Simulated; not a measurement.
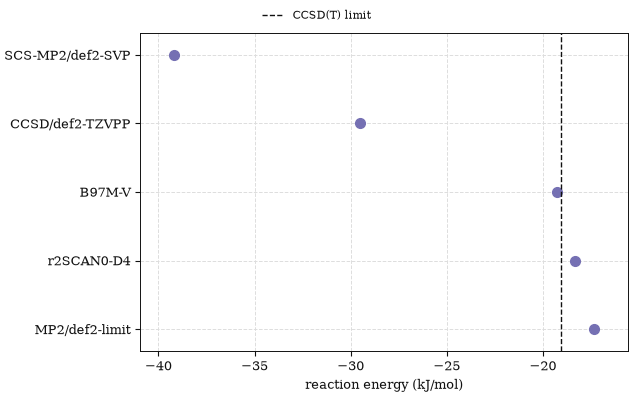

Electronic reaction energy of Si₂H₄OBrCl (O[Si]([SiH3])(Cl)Br) + H₂ ([H][H]) → SiH₂OBrCl (O[SiH](Cl)Br) + SiH₄ ([SiH4]) (SMILES in brackets) at several levels (functionals in def2-TZVPP unless a basis is named), isolated molecules at PBE0-D4 triple-zeta geometries, minima by their frequencies, no zero-point or thermal terms. The line is frozen-core CCSD(T) at the basis limit (MP2 extrapolated from triple and quadruple zeta, plus CCSD(T) less MP2 in a smaller set). The distance of SCS-MP2/def2-SVP and CCSD/def2-TZVPP to the limit includes basis error. The limit lies 4.7 kJ/mol from CCSD(T)/def2-TZVPP, so the line itself is uncertain by a part of that.

**What do zero-point energy and temperature add?**

Zero-point change 11.9 kJ/mol; at 298.15 K and 1 bar the CCSD(T) limit plus thermal terms gives an enthalpy of reaction of −13.1 and a free energy of −16.6 kJ/mol (harmonic PBE0-D4 modes, ideal gas).

**Give the values.**

```
           level  kJ/mol  less CCSD(T) limit
SCS-MP2/def2-SVP   −39.2               −20.1
 CCSD/def2-TZVPP   −29.5               −10.5
          B97M-V   −19.3                −0.2
      r2SCAN0-D4   −18.3                 0.7
  MP2/def2-limit   −17.3                 1.7
   CCSD(T) limit   −19.1                 0.0
```

Note: no scalar relativity up to krypton; outer-core shells are correlated without core-valence functions, which makes the correlated values less sure.
